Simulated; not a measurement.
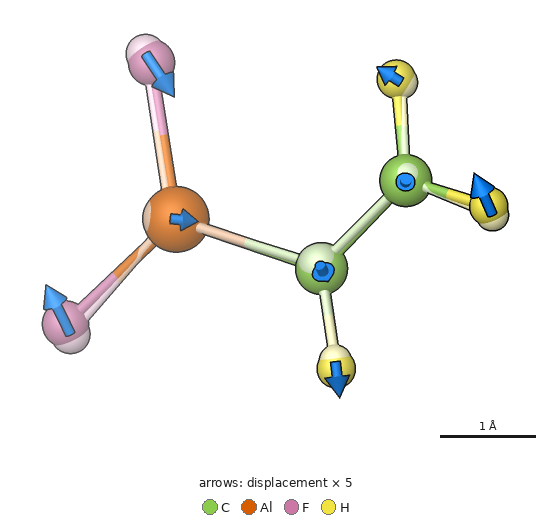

A relaxation of C2H3AlF2. The starting structure is drawn faded, the final one solid; blue arrows show the displacements, 5 times their true length. The two geometries are superimposed by the best rigid fit.

Style: ball-and-stick. Shown at a tilt.

The run was meant to prepare an end point of a later path (torsion) calculation, from a guessed geometry; whether the relaxed structure still is that end point isn't judged here.

These are results of RKS PBE/6-31G, not measurements.

Input
```yaml
crystal:
  periodic: [false, false, false]
  atoms:
    - { symbol: C, position_ang: [0.4876, -0.048, 1.3879] }
    - { symbol: C, position_ang: [-0.238, -0.5647, 0.3699] }
    - { symbol: Al, position_ang: [-1.31477, -2.22818, 0.53966] }
    - { symbol: F, position_ang: [-2.35316, -2.76686, -0.74375] }
    - { symbol: F, position_ang: [-1.31651, -3.12458, 2.11341] }
    - { symbol: H, position_ang: [0.9777, 0.9454, 1.2376] }
    - { symbol: H, position_ang: [0.4815, -0.4786, 2.3541] }
    - { symbol: H, position_ang: [-0.28196, -0.03233, -0.53034] }
basis:
  gaussian: { orbitals: "6-31G" }
hamiltonian:
  xc: pbe
relax:
  f_tol: 0.015
  max_steps: 40
output:
  orbitals: {}
```

Command:
```bash
dft run input.yaml --threads 1 --pin off --max-ram 2048MiB --backend cpu --events-out ev --progress --plain --runs-dir out
```

Q: What happened in the run?

A: Over 5 accepted moves (6 points after the start) the energy falls by 5.76 kcal/mol. Largest force component: 1.8 eV/Å at the start, 0.013 eV/Å at the end. The line search rejected the trial step at point 1 of the run, counted from 0. The largest move after the best rigid fit is that of F4, 0.12 Å. Largest moves by element: F 0.12 Å, H 0.10 Å, C 0.07 Å, Al 0.06 Å. Near-neighbour distances that change, for instance: Al3–F5 1.811 → 1.717 Å, C2–H8 1.047 → 1.098 Å, C2–Al3 1.989 → 1.942 Å, C1–H7 1.058 → 1.097 Å. Bond angles that change, for instance: C2–C1–H6 118.3° → 122.1°, H6–C1–H7 119.1° → 115.3°, F4–Al3–F5 119.2° → 115.5°.

Cost: the PBE/6-31G relaxation behind this (8 atoms in its input) took 19 s on one thread of Arm Neoverse V1. The host was shared, and the program was a development build.
